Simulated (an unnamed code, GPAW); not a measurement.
# Screening of a field by OH/Ti(0001), part 2 of 3

How does OH/Ti(0001) screen a perpendicular field?

GPAW 26.7.0 and the unnamed code; unnamed-code plane waves; slab in vacuum with a dipole correction, relaxation; PAW set soft_1 (the session's first sound run).

So far: The structure; Relaxing the atoms.

## (2) Relaxing the atoms (continued)

The electrostatic potential energy of an electron (with the applied field's), less the Fermi level, planar mean oscillates, so the rows of the table below give means over windows of 2.41 Å about each position, cut where the curve ends. Its maxima inside the range that stand out by 2 % of the span (Å: eV): 1.6: 4.42, 9.2: -0.190, 11.5: -0.186, 13.9: -0.935. Its minima: 7.9: -14.0, 10.3: -13.9, 12.7: -13.8, 15.0: -14.1.

The electrostatic potential energy of an electron (with the applied field's), less the Fermi level, planar mean by z; means over each step:

```csv
z (Å),"electrostatic potential energy of an electron (with the applied field's), less the Fermi level, planar mean (eV)"
1.21,4.27
3.62,4.41
6.03,2.71
8.44,-7.33
10.85,-7.12
13.26,-7.68
15.67,-7.38
18.08,1.71
20.48,2.23
22.90,2.24
25.30,2.41
```

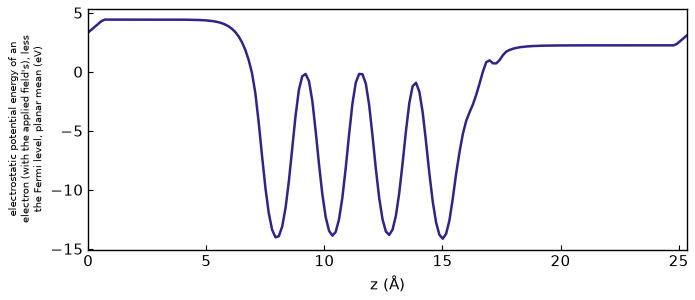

Electrostatic potential energy of an electron (with the applied field's), less the Fermi level, planar mean against z.

The valence density, planar mean oscillates, so the rows of the table below give means over windows of 2.34 Å about each position, cut where the curve ends. Its maxima inside the range that stand out by 2 % of the span (Å: e/Å³): 7.9: 1.51, 10.3: 1.53, 12.7: 1.52, 15.0: 1.48, 16.1: 0.532. Its minima: 9.2: 0.191, 11.5: 0.181, 13.9: 0.215, 15.9: 0.425.

The valence density, planar mean by z; means over each step:

```csv
z (Å),"valence density, planar mean (e/Å³)"
1.17,0
3.51,1.8e-4
5.85,0.0253
8.19,0.671
10.53,0.677
12.87,0.686
15.21,0.766
17.55,0.0944
19.89,3.0e-4
22.23,6.1e-6
```

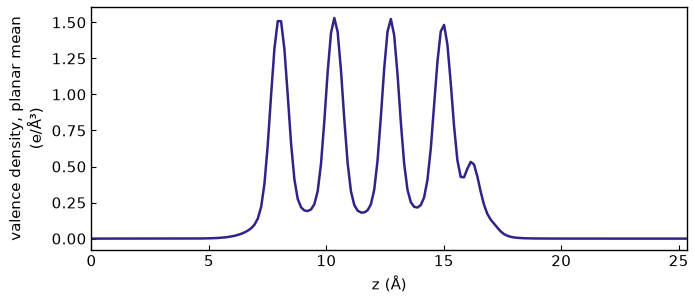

Valence density, planar mean, plotted against z.

The relaxation lowered the energy of the cell by 0.709 eV.

## (3) Plane waves, PBE

The work function is the vacuum plateau of the electrostatic potential less the Fermi level; a dipole layer lets the two faces have plateaus of their own.

This step: GPAW, PAW setups; slab in vacuum (GPAW 26.7.0).

run.py

```python
import json
import numpy as np
from ase import Atoms
from gpaw import GPAW, PW

slab = Atoms(
    ['Ti', 'Ti', 'Ti', 'Ti', 'Ti', 'Ti', 'Ti', 'Ti', 'Ti', 'Ti', 'Ti', 'Ti', 'Ti', 'Ti', 'Ti', 'Ti', 'O', 'O', 'H', 'H'],
    positions=[
        [2.95000, 1.70318, 8.00000],
        [0.00000, 0.00000, 10.34230],
        [2.95000, 1.74863, 12.77610],
        [0.00000, -0.01807, 14.88251],
        [4.42500, 4.25796, 8.00000],
        [1.47500, 2.55477, 10.34230],
        [4.42500, 4.23575, 12.69522],
        [1.47500, 2.62854, 15.07140],
        [5.90000, 1.70318, 8.00000],
        [2.95000, 0.00000, 10.34230],
        [5.90000, 1.74863, 12.77610],
        [2.95000, -0.01807, 14.88251],
        [7.37500, 4.25796, 8.00000],
        [4.42500, 2.55477, 10.34230],
        [7.37500, 4.23575, 12.69522],
        [4.42500, 2.62854, 15.07140],
        [2.95000, 1.55481, 16.23589],
        [5.90000, 1.55481, 16.23589],
        [2.95000, 1.41439, 17.19918],
        [5.90000, 1.41439, 17.19918]],
    cell=[[5.9, 0.0, 0.0], [2.95, 5.10955, 0.0], [0.0, 0.0, 25.49242]],
    pbc=[True, True, False])

slab.calc = GPAW(mode=PW(500), xc='PBE', kpts={'size': (6, 6, 1), 'gamma': True},
                 occupations={'name': 'fermi-dirac', 'width': 0.1}, nbands='160%',
                 convergence={'density': 1e-05}, maxiter=200,
                 poissonsolver={'dipolelayer': 'xy'},
                 symmetry={'tolerance': 1e-3}, txt='slab.txt')
result = {}
energy = slab.get_potential_energy()
fermi = slab.calc.get_fermi_level()
v = slab.calc.get_electrostatic_potential().mean((0, 1)) - fermi
n = slab.calc.get_pseudo_density().mean((0, 1))
L = slab.cell[2, 2]
z = np.arange(len(v)) * L / len(v)
low, high = slab.positions[:, 2].min(), slab.positions[:, 2].max()
below, above = np.interp([low - 5.8, high + 5.8], z, v)
slopes = [np.interp(x, z, np.gradient(v, z)) for x in (low - 5.8, high + 5.8)]
eps = np.array([[slab.calc.get_eigenvalues(k, s) for k in range(len(slab.calc.get_ibz_k_points()))]
                for s in range(slab.calc.get_number_of_spins())]) - fermi
top, bottom = eps[eps < 0].max(), eps[eps > 0].min()
dipole = slab.get_dipole_moment()[2]
print(f'energy {energy:.4f} eV, Fermi level {fermi:.4f} eV, dipole {dipole:.5f} e A')
print(f'potential 5.8 A off the faces, from the Fermi level: lower {below:.4f} eV, upper {above:.4f} eV')
print(f'slope of the potential there: lower {slopes[0]:.5f}, upper {slopes[1]:.5f} eV/A')
print(f'nearest levels on the mesh: {top:.4f} and {bottom:.4f} eV')
print('magnetic moment', round(slab.get_magnetic_moment(), 3))
result.update(energy=energy, fermi=fermi, dipole=dipole, below=below, above=above, slopes=slopes, edges=[top, bottom],
              z=z.tolist(), v=v.tolist(), n=n.tolist(), positions=slab.positions.tolist(),
              forces=slab.get_forces(apply_constraint=False).tolist(), moments=slab.get_magnetic_moments().tolist())
json.dump(result, open('result.json', 'w'))
```

Command:

```
$ OMP_NUM_THREADS=1 OPENBLAS_NUM_THREADS=1 python run.py
```

Numbers of over 12 decimals in the logs are rounded to 6 here.

What it wrote:

```text
energy -124.5902 eV, Fermi level 1.3783 eV, dipole 0.36217 e A
potential 5.8 A off the faces, from the Fermi level: lower 4.4218 eV, upper 2.2459 eV
slope of the potential there: lower -0.00016, upper 0.00044 eV/A
nearest levels on the mesh: -0.0008 and 0.0088 eV
magnetic moment 0.0
```

Numbers from this step:

* dipole along the normal: 0.3622 e·Å
* levels nearest the Fermi level on the mesh: -7.63e-4, 0.008806 eV from the Fermi level
* upper work function: 2.246 eV
* lower work function: 4.422 eV

The electrostatic potential energy of an electron (without an applied field's), less the Fermi level, planar mean oscillates, so the rows of the table below give means over windows of 2.36 Å about each position, cut where the curve ends. Its maxima inside the range that stand out by 2 % of the span (Å: eV): 1.5: 4.42, 9.2: -0.186, 11.5: -0.133, 13.9: -0.914, 15.9: -4.54. Its minima: 8.0: -19.6, 10.4: -19.4, 12.7: -19.3, 15.0: -19.3, 16.1: -5.52.

The electrostatic potential energy of an electron (without an applied field's), less the Fermi level, planar mean by z; means over each step:

```csv
z (Å),"electrostatic potential energy of an electron (without an applied field's), less the Fermi level, planar mean (eV)"
1.18,4.33
3.54,4.41
5.90,3.18
8.26,-8.38
10.62,-8.19
12.98,-8.40
15.34,-9.64
17.70,1.43
20.06,2.23
22.42,2.25
24.78,2.31
```

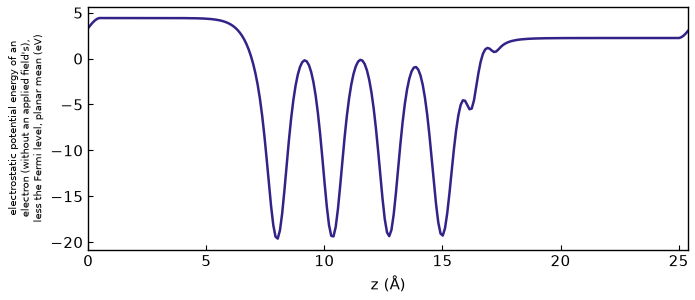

Electrostatic potential energy of an electron (without an applied field's), less the Fermi level, planar mean, plotted against z.

The pseudo valence density, planar mean oscillates, so the rows of the table below give means over windows of 2.27 Å about each position, cut where the curve ends. Its maxima inside the range that stand out by 2 % of the span (Å: e/Å³): 7.9: 1.59, 10.4: 1.61, 12.7: 1.56, 14.9: 1.54, 16.2: 0.534. Its minima: 9.3: 0.193, 11.5: 0.180, 13.8: 0.217, 15.9: 0.429.

Table of pseudo valence density, planar mean by z; means over each step:

```csv
z (Å),"pseudo valence density, planar mean (e/Å³)"
3.41,1.4e-4
5.68,0.0173
7.95,0.676
10.22,0.694
12.49,0.693
14.76,0.726
17.03,0.203
19.30,9.9e-4
21.57,1.8e-5
```

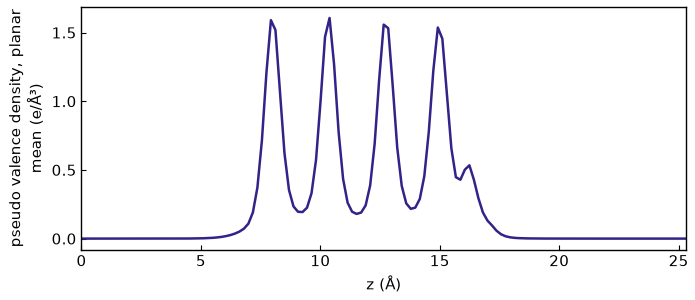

Pseudo valence density, planar mean against z.

Force by atom:

```csv
atom,x (eV/Å),y (eV/Å),z (eV/Å),size
Ti1,0.000,-0.023,0.583,0.584
Ti2,0.000,0.063,-0.682,0.685
Ti3,0.000,-0.006,-0.005,0.008
Ti4,0.000,-0.035,-0.012,0.037
Ti5,0.000,0.022,0.561,0.561
Ti6,0.000,-0.059,-0.494,0.497
Ti7,0.000,0.005,-0.008,0.009
Ti8,0.000,0.011,0.008,0.013
Ti9,0.000,-0.023,0.584,0.584
Ti10,0.000,0.063,-0.682,0.685
Ti11,0.000,-0.006,-0.005,0.008
Ti12,0.000,-0.035,-0.012,0.037
Ti13,0.000,0.022,0.561,0.561
Ti14,0.000,-0.059,-0.494,0.497
Ti15,0.000,0.005,-0.008,0.009
Ti16,0.000,0.011,0.008,0.013
O17,0.000,0.052,-0.140,0.149
O18,0.000,0.052,-0.140,0.149
H19,0.000,-0.029,0.180,0.182
H20,0.000,-0.029,0.180,0.182
```

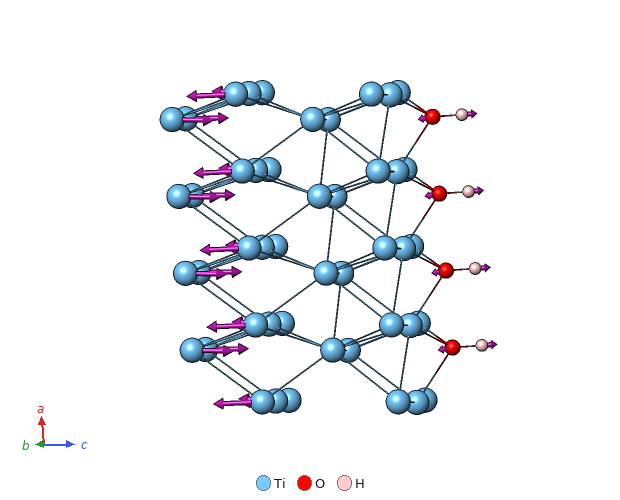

Force as arrows, the longest 0.685 eV/Å. Bonds to atoms that aren't drawn are left out. 2×1×1 cells are drawn. Some periodic images of atoms are drawn too.

The potential is flat to 4.4e-4 eV/Å where it is read, so the vacuum is wide enough. The geometry is the other program's minimum; here the largest force on a free atom is 0.18 eV/Å.

## (4) Field on

A uniform field along the normal polarises the slab; the atoms stay fixed, so this is the electronic response alone.

run.py, as its differences from that of step 3:

```diff
@@ -4,2 +4,3 @@
 from gpaw import GPAW, PW
+from gpaw.external import ConstantElectricField
 
@@ -35,2 +36,3 @@
                  poissonsolver={'dipolelayer': 'xy'},
+                 external=ConstantElectricField(-0.2, [0, 0, 1]),
                  symmetry={'tolerance': 1e-3}, txt='slab.txt')
```

What it wrote:

```text
energy -124.5583 eV, Fermi level 1.4553 eV, dipole -0.05686 e A
potential 5.8 A off the faces, from the Fermi level: lower 3.0186 eV, upper 3.3591 eV
slope of the potential there: lower -0.00005, upper 0.00112 eV/A
nearest levels on the mesh: -0.0009 and 0.0059 eV
magnetic moment 0.0
```

Numbers from this step:

```yaml
dipole_along_the_normal: -0.05686 e·Å
levels_nearest_the_fermi_level_on_the_mesh: -8.85e-4, 0.005949 eV from the Fermi level
potential_below_the_slab_the_applied_field_s_own_ramp_left_out: 3.019 eV from the Fermi level
potential_above_the_slab_the_applied_field_s_own_ramp_left_out: 3.359 eV from the Fermi level
```

The electrostatic potential energy of an electron (without an applied field's), less the Fermi level, planar mean oscillates, so the rows of the table below give means over windows of 2 Å about each position, cut where the curve ends. Its maxima inside the range that stand out by 2 % of the span (Å: eV): 9.2: -0.906, 11.5: -0.379, 13.9: -0.686, 15.9: -3.92. Its minima: 8.0: -20.6, 10.4: -19.8, 12.7: -19.3, 15.0: -18.8, 16.1: -4.83.

Table of electrostatic potential energy of an electron (without an applied field's), less the Fermi level, planar mean by z; means over each step:

```csv
z (Å),"electrostatic potential energy of an electron (without an applied field's), less the Fermi level, planar mean (eV)"
0,3.05
2,3.02
4,3.01
6,1.86
8,-10.8
10,-9.77
12,-7.86
14,-7.44
16,-5.70
18,2.71
20,3.33
22,3.36
24,3.36
```

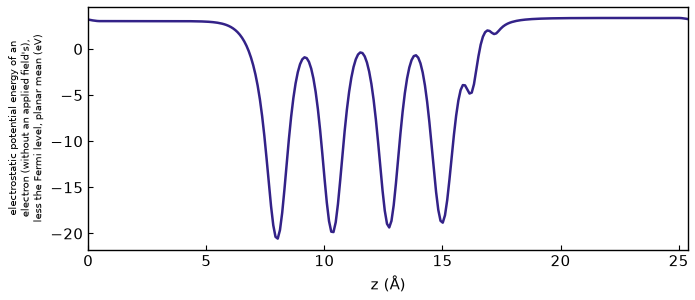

Electrostatic potential energy of an electron (without an applied field's), less the Fermi level, planar mean, plotted against z.

Force by atom:

```csv
atom,x (eV/Å),y (eV/Å),z (eV/Å),size
Ti1,0.000,-0.023,0.581,0.582
Ti2,0.000,0.063,-0.683,0.686
Ti3,0.000,-0.005,-0.007,0.009
Ti4,0.000,-0.039,0.000,0.039
Ti5,0.000,0.022,0.558,0.558
Ti6,0.000,-0.059,-0.494,0.497
Ti7,0.000,0.005,-0.008,0.009
Ti8,0.000,0.012,0.010,0.016
Ti9,0.000,-0.023,0.581,0.582
Ti10,0.000,0.063,-0.683,0.686
Ti11,0.000,-0.005,-0.007,0.009
Ti12,0.000,-0.039,0.000,0.039
Ti13,0.000,0.022,0.558,0.558
Ti14,0.000,-0.059,-0.494,0.498
Ti15,0.000,0.005,-0.008,0.009
Ti16,0.000,0.012,0.010,0.016
O17,-0.001,0.058,-0.144,0.155
O18,-0.001,0.058,-0.144,0.155
H19,0.000,-0.034,0.173,0.177
H20,0.000,-0.034,0.173,0.177
```

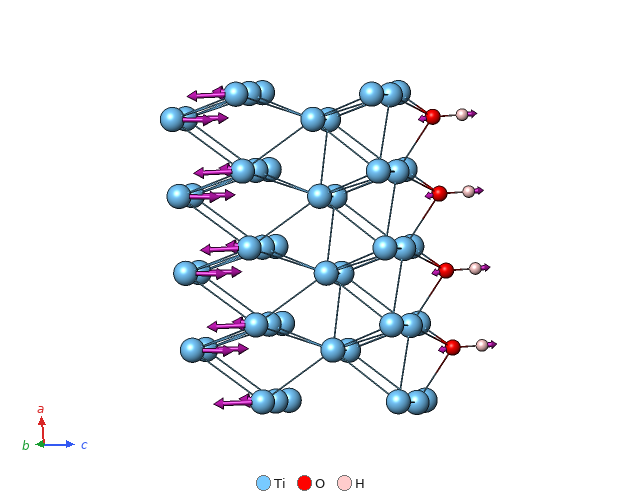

Force as arrows, the longest 0.686 eV/Å. Bonds to atoms that aren't drawn are left out. 2×1×1 cells are drawn. Some periodic images of atoms are drawn too.

The dipole is now -0.0569 e Å, against 0.36 in the run without a field.

## (5) In a field

run.py, as its differences from that of step 4:

```diff
@@ -36,3 +36,3 @@
                  poissonsolver={'dipolelayer': 'xy'},
-                 external=ConstantElectricField(-0.2, [0, 0, 1]),
+                 external=ConstantElectricField(-0.1, [0, 0, 1]),
                  symmetry={'tolerance': 1e-3}, txt='slab.txt')
```

What it wrote:

```text
energy -124.5638 eV, Fermi level 1.4213 eV, dipole 0.15516 e A
potential 5.8 A off the faces, from the Fermi level: lower 3.7189 eV, upper 2.7871 eV
slope of the potential there: lower -0.00009, upper 0.00060 eV/A
nearest levels on the mesh: -0.0010 and 0.0075 eV
magnetic moment 0.0
```

Numbers from this step:

```
dipole along the normal                                         : 0.1552 e·Å
levels nearest the Fermi level on the mesh                      : -9.61e-4, 0.007516 eV from the Fermi level
potential below the slab, the applied field's own ramp left out : 3.719 eV from the Fermi level
potential above the slab, the applied field's own ramp left out : 2.787 eV from the Fermi level
```

The electrostatic potential energy of an electron (without an applied field's), less the Fermi level, planar mean oscillates, so the rows of the table below give means over windows of 2 Å about each position, cut where the curve ends. Its maxima inside the range that stand out by 2 % of the span (Å: eV): 9.2: -0.546, 11.5: -0.256, 13.9: -0.800, 15.9: -4.23. Its minima: 8.0: -20.1, 10.4: -19.6, 12.7: -19.3, 15.0: -19.1, 16.1: -5.18.

Table of electrostatic potential energy of an electron (without an applied field's), less the Fermi level, planar mean by z; means over each step:

```csv
z (Å),"electrostatic potential energy of an electron (without an applied field's), less the Fermi level, planar mean (eV)"
0,3.63
2,3.72
4,3.71
6,2.52
8,-10.3
10,-9.49
12,-7.78
14,-7.56
16,-6.03
18,2.21
20,2.77
22,2.79
24,2.79
```

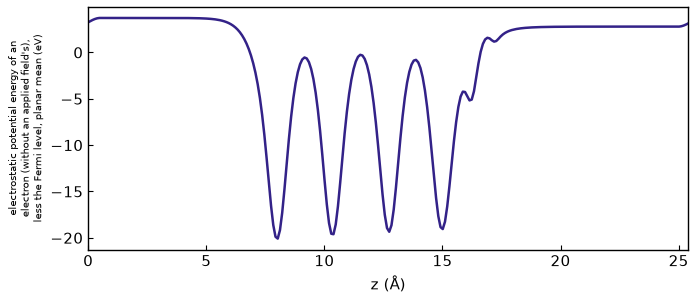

Electrostatic potential energy of an electron (without an applied field's), less the Fermi level, planar mean, plotted against z.

Force by atom:

```csv
atom,x (eV/Å),y (eV/Å),z (eV/Å),size
Ti1,0.000,-0.023,0.581,0.581
Ti2,0.000,0.063,-0.683,0.686
Ti3,0.000,-0.005,-0.007,0.008
Ti4,0.000,-0.037,-0.007,0.038
Ti5,0.000,0.022,0.558,0.558
Ti6,0.000,-0.059,-0.495,0.498
Ti7,0.000,0.005,-0.008,0.010
Ti8,0.000,0.012,0.008,0.014
Ti9,0.000,-0.023,0.581,0.581
Ti10,0.000,0.063,-0.683,0.686
Ti11,0.000,-0.005,-0.007,0.008
Ti12,0.000,-0.037,-0.007,0.038
Ti13,0.000,0.022,0.558,0.558
Ti14,0.000,-0.059,-0.495,0.498
Ti15,0.000,0.005,-0.008,0.010
Ti16,0.000,0.012,0.008,0.014
O17,-0.001,0.055,-0.140,0.151
O18,-0.001,0.055,-0.140,0.151
H19,0.000,-0.032,0.176,0.179
H20,0.000,-0.032,0.176,0.179
```

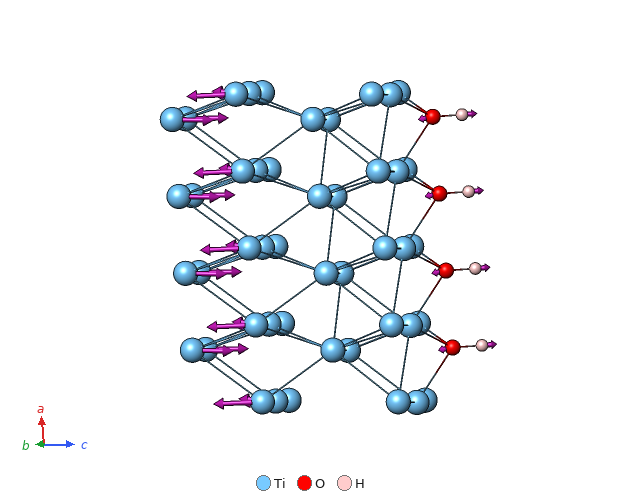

Force as arrows, the longest 0.686 eV/Å. Bonds to atoms that aren't drawn are left out. 2×1×1 cells are drawn. Some periodic images of atoms are drawn too.

The dipole is now 0.155 e Å, against 0.36 in the run without a field.

## (6) In a field

run.py, as its differences from that of step 5:

```diff
@@ -36,3 +36,3 @@
                  poissonsolver={'dipolelayer': 'xy'},
-                 external=ConstantElectricField(-0.1, [0, 0, 1]),
+                 external=ConstantElectricField(-0.05, [0, 0, 1]),
                  symmetry={'tolerance': 1e-3}, txt='slab.txt')
```

What it wrote:

```text
energy -124.5744 eV, Fermi level 1.4008 eV, dipole 0.25924 e A
potential 5.8 A off the faces, from the Fermi level: lower 4.0698 eV, upper 2.5134 eV
slope of the potential there: lower -0.00012, upper 0.00050 eV/A
nearest levels on the mesh: -0.0008 and 0.0081 eV
magnetic moment 0.0
```

## (7) In a field

run.py, as its differences from that of step 6:

```diff
@@ -36,3 +36,3 @@
                  poissonsolver={'dipolelayer': 'xy'},
-                 external=ConstantElectricField(-0.05, [0, 0, 1]),
+                 external=ConstantElectricField(0.05, [0, 0, 1]),
                  symmetry={'tolerance': 1e-3}, txt='slab.txt')
```

What it wrote:

```text
energy -124.6112 eV, Fermi level 1.3544 eV, dipole 0.46521 e A
potential 5.8 A off the faces, from the Fermi level: lower 4.7752 eV, upper 1.9825 eV
slope of the potential there: lower -0.00020, upper 0.00040 eV/A
nearest levels on the mesh: -0.0009 and 0.0095 eV
magnetic moment 0.0
```

The electrostatic potential energy of an electron (without an applied field's), less the Fermi level, planar mean oscillates, so the rows of the table below give means over windows of 2.36 Å about each position, cut where the curve ends. Its maxima inside the range that stand out by 2 % of the span (Å: eV): 1.5: 4.78, 9.2: -0.00583, 11.5: -0.0724, 13.9: -0.971, 15.9: -4.70. Its minima: 8.0: -19.4, 10.4: -19.3, 12.7: -19.3, 15.0: -19.4, 16.1: -5.69.

The electrostatic potential energy of an electron (without an applied field's), less the Fermi level, planar mean by z; means over each step:

```csv
z (Å),"electrostatic potential energy of an electron (without an applied field's), less the Fermi level, planar mean (eV)"
1.18,4.66
3.54,4.77
5.90,3.51
8.26,-8.16
10.62,-8.08
12.98,-8.41
15.34,-9.77
17.70,1.20
20.06,1.97
22.42,1.98
24.78,2.07
```

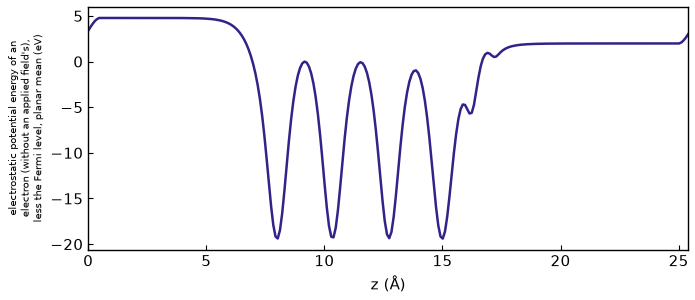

Electrostatic potential energy of an electron (without an applied field's), less the Fermi level, planar mean, plotted against z.

## (8) In a field

run.py, as its differences from that of step 7:

```diff
@@ -36,3 +36,3 @@
                  poissonsolver={'dipolelayer': 'xy'},
-                 external=ConstantElectricField(0.05, [0, 0, 1]),
+                 external=ConstantElectricField(0.1, [0, 0, 1]),
                  symmetry={'tolerance': 1e-3}, txt='slab.txt')
```

What it wrote:

```text
energy -124.6373 eV, Fermi level 1.3289 eV, dipole 0.56716 e A
potential 5.8 A off the faces, from the Fermi level: lower 5.1288 eV, upper 1.7243 eV
slope of the potential there: lower -0.00025, upper 0.00038 eV/A
nearest levels on the mesh: -0.0008 and 0.0101 eV
magnetic moment 0.0
```

The dipole is now 0.567 e Å, against 0.36 in the run without a field.

(Part 2 of 3 ends here.)

[Logs are printed without paths, hosts, clocks, repeated set-up lines and the standing remarks that a program may print on its own settings, such as how far it seeks lower states.]

[Hosts, paths, dates, database ids (printed as entryN), source tags and the programs' standing remarks are cut or masked in the printed files.]
